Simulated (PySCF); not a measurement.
**doublet C2HF+: levels of theory compared**

Aim: a comparison of 6 runs (U-r2SCAN/cc-pVTZ, U-wB97M-V/cc-pVTZ, U-wB97X/cc-pVTZ, UB3LYP/cc-pVTZ, UPBE0/cc-pVTZ, UTPSS/cc-pVTZ) of doublet C2HF+. Input form: a Python script.

The results are computed with PySCF 2.14.0.

1 further run of the same task is left out (set aside as unsound or not needed).

## (1) The structure to begin with

The species is C2HF+ (4 atoms), meant as a doublet with charge +1. SMILES of the parent species: `C#CF`. Geometry: relaxed at PBE0-D4/def2-TZVP. That shape belongs to the parent species and isn't relaxed for this state.

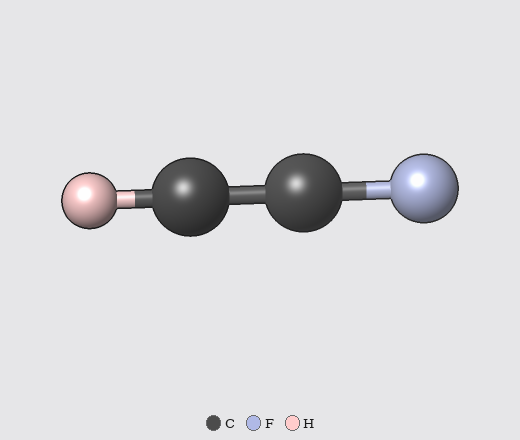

Viewed from a chosen angle; carbon dark grey, fluorine light blue, hydrogen pink.

## (2) The energy at U-r2SCAN/cc-pVTZ (run 1)

The input, mol.xyz:

```xyz
4

C     -0.361030     0.453110    -0.290220
C      0.303270    -0.380840     0.243810
F      1.010600    -1.269010     0.812300
H     -0.952830     1.196740    -0.765890
```

The input, input.py:

```python
from pyscf import gto, dft

mol = gto.Mole()
mol.atom = 'mol.xyz'
mol.basis = 'cc-pvtz'
mol.verbose = 3
mol.max_memory = 1860
mol.spin = 1
mol.charge = 1
mol.build()

mf = dft.UKS(mol, xc='r2scan')
mf.conv_tol = 1e-10
mf.grids.level = 5
mf.kernel()
if not mf.converged:
    mf = mf.newton().run(mf.mo_coeff, mf.mo_occ)

e_tot = mf.e_tot
print('Final energy', e_tot)
```

The run is started by

```sh
$ OMP_NUM_THREADS=1 python input.py
```

Output:

```text
WARN: HOMO -0.329215038911532 >= LUMO -0.329215038911533

converged SCF energy = -176.114471607852  <S^2> = 0.75368822  2S+1 = 2.0036848
Final energy -176.1144716078519
```

Wall time 50 s (1 thread of Arm Neoverse V2, shared host); peak memory 0.58 GiB.

## (3) The energy at U-wB97M-V/cc-pVTZ (run 2)

The input, job.py:

```python
from pyscf import gto, dft

mol = gto.Mole()
mol.atom = 'C -0.361030 0.453110 -0.290220; C 0.303270 -0.380840 0.243810; F 1.010600 -1.269010 0.812300; H -0.952830 1.196740 -0.765890'
mol.verbose = 3
mol.basis = 'cc-pvtz'
mol.spin = 1
mol.max_memory = 1860
mol.charge = 1
mol.build()

ks = dft.UKS(mol)
ks.xc = 'wb97m-v'
ks.conv_tol = 1e-10
ks.nlcgrids.level = 1
ks.grids.level = 5
ks.kernel()
if not ks.converged:
    ks = ks.newton().run(ks.mo_coeff, ks.mo_occ)

e_tot = ks.e_tot
print(f'total energy: {e_tot:.8f} hartree')
```

The run is started by

```sh
$ OMP_NUM_THREADS=1 python job.py
```

Output:

```text
WARN: HOMO -0.301491277886946 >= LUMO -0.301491277886945

converged SCF energy = -176.148558003232  <S^2> = 0.75200007  2S+1 = 2.0019991
total energy: -176.14855800 hartree
```

Wall time 77 s (1 thread of Arm Neoverse V2, shared host); peak memory 0.59 GiB.

Runs 3 to 5 aren't shown in full; the table further down has their settings and results.

## (4) A single-point energy at UTPSS/cc-pVTZ (run 6)

The input, run.py:

```python
from pyscf import gto, dft

mol = gto.Mole()
mol.atom = [
    ('C', (-0.361030, 0.453110, -0.290220)),
    ('C', (0.303270, -0.380840, 0.243810)),
    ('F', (1.010600, -1.269010, 0.812300)),
    ('H', (-0.952830, 1.196740, -0.765890)),
]
mol.spin = 1
mol.max_memory = 1860
mol.basis = 'cc-pvtz'
mol.verbose = 3
mol.charge = 1
mol.build()

calc0 = dft.UKS(mol, xc='tpss')
calc0.grids.level = 5
calc0.conv_tol = 1e-10
calc0.kernel()
if not calc0.converged:
    calc0 = calc0.newton().run(calc0.mo_coeff, calc0.mo_occ)

etot = calc0.e_tot
print('E = %.10f Eh' % etot)
```

The run is started by

```sh
$ OMP_NUM_THREADS=1 python run.py
```

Output:

```text
WARN: HOMO -0.323589548977924 >= LUMO -0.323589548977923

converged SCF energy = -176.225894697684  <S^2> = 0.75262785  2S+1 = 2.0026261
E = -176.2258946977 Eh
```

It took 50 s on 1 thread of Arm Neoverse V2, shared host; peak memory 0.59 GiB.

## (5) The series

```
run              level  nlc grid  energy (Eh)  HOMO energy (eV)  LUMO energy (eV)   ⟨S²⟩  wall time
  1   U-r2SCAN/cc-pVTZ         –  -176.114472            -16.13            -14.84  0.754       50 s
  2  U-wB97M-V/cc-pVTZ         1  -176.148558            -19.55            -11.71  0.752       77 s
  3    U-wB97X/cc-pVTZ         –  -176.154045            -19.74            -11.56  0.753       28 s
  4     UB3LYP/cc-pVTZ         –  -176.201871            -17.06            -14.44  0.752       21 s
  5      UPBE0/cc-pVTZ         –  -176.008333            -17.30            -14.02  0.753       20 s
  6      UTPSS/cc-pVTZ         –  -176.225895            -15.88            -15.07  0.753       50 s
```

## (6) Summary of results

| quantity | value |
| --- | --- |
| run 6: total energy | -176.22589 Eh |
| run 6: HOMO energy (highest over α and β) | -15.88 eV |
| run 6: LUMO energy (lowest over α and β) | -15.07 eV |
| run 6: ⟨S²⟩ | 0.753 |

In words: Totals of different functionals can't be ranked against each other. All runs together took 4.1 min, the longest 77 s.
